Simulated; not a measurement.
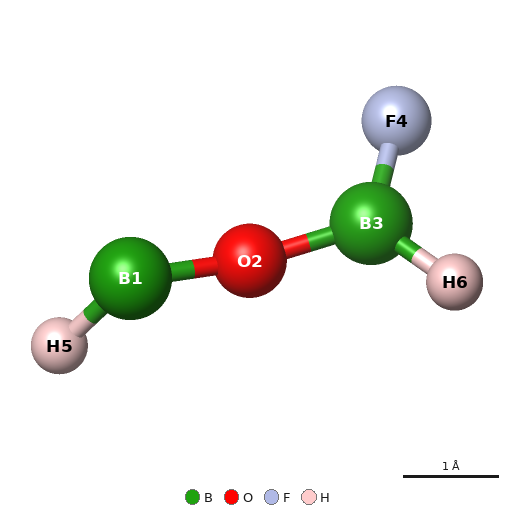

The view is orthographic, and the bar gives the scale. Charge 0, doublet. Computed geometry: PBE0-D4/def2-TZVP optimisation. No frequency run is at hand to confirm it as a minimum.

Write Cartesian coordinates in Å in the frame of the picture: x to the right, y up, z towards the viewer, origin at the mean of the atomic positions.

```xyz
6
B2FH2O
B   -1.54  -0.28   0.42
O   -0.29  -0.09   0.07
B    0.99   0.30  -0.03
F    1.26   1.38  -0.74
H   -2.29  -0.99  -0.20
H    1.87  -0.32   0.48
```

The PBE0-D4/def2-TZVP run behind this (6 atoms in its input) took 41 s on 2 threads of Arm Neoverse V1. The host was shared, and the program was a development build.
